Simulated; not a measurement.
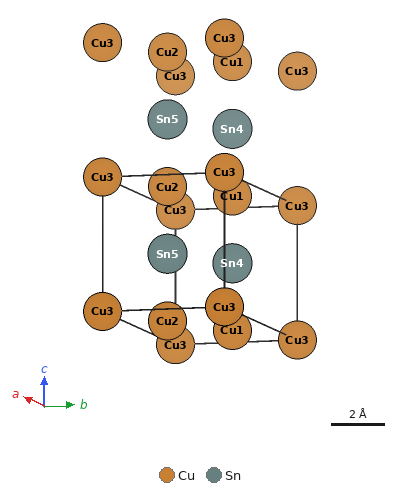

Fig. 1: The structure as given in the input (spheres-only view of the cell of the calculation, repeated 1 × 1 × 2, seen at an oblique angle; atoms are numbered from 1 in the order of the input).

# Run report: Cu3Sn2, single-point calculation

Cu3Sn2 (P6/mmm, 5 atoms in the cell), set up with DFT, PBE, plane waves, PAW.

The structure was made by a generator, so it may or may not be a known phase. Figures and captions count atoms from 1; the log counts them from 0 in places.

**Input**
```yaml
crystal:
  lattice:
    - [4.6917038325, 0.0, 0.0]
    - [-2.3458519162, 4.0631347059, 0.0]
    - [0.0, 0.0, 5.4566820279]
  atoms:
    - { symbol: Cu, position: [0.3333333333, 0.6666666667, 0.0] }
    - { symbol: Cu, position: [0.6666666667, 0.3333333333, 0.0] }
    - { symbol: Cu, position: [0.0, 0.0, 0.0] }
    - { symbol: Sn, position: [0.3333333333, 0.6666666667, 0.5] }
    - { symbol: Sn, position: [0.6666666667, 0.3333333333, 0.5] }
basis:
  ecutwfc: "30 meV"
kpoints:
  mp_grid: { grid: [12, 12, 8] }
hamiltonian:
  xc: pbe
scf:
  occupations: { method: gaussian, width: 0.1 }
  max_iter: 75
output:
  forces: true
  eigenvalues: true
  stress: true
```

Machine: 1 thread of Arm Neoverse V1, 24 GiB of memory available, shared host.

Run as:
```bash
dft run input.yaml --threads 1 --pin off --max-ram 2560MiB --backend cpu --events-out ev --progress --plain --runs-dir out
```

**Log**
```
Error: inconsistent input (basis.ecutwfc, kpoints): the smallest per-k basis holds n_pw = 0 plane waves (k-point 1, counted from 0 among those solved) but the deck needs at least 44 band(s) per channel, and no run solves more bands than the smallest per-k basis has plane waves; raise basis.ecutwfc until the smallest per-k basis, which caps the automatic band count, holds at least 44 plane waves
```

**What the run reported**

- outcome: refused by the program
- space group (tolerance 0.01 Å): P6/mmm (191)

**Diagnosis**

A setting was made wrong on purpose: a cutoff in the wrong unit (`basis.ecutwfc`). The program refused the input: “inconsistent input (basis.ecutwfc, kpoints): the smallest per-k basis holds n_pw = 0 plane waves (k-point 1, counted from 0 among those solved) but the deck needs at least 44 band(s) per channel, and no run solves more bands than the smallest per-k basis has plane waves …”

The run behind this (5 atoms in its input) lasted 0.07 s of wall time on one thread of Arm Neoverse V1. The machine was shared with other jobs. The program was a development build.
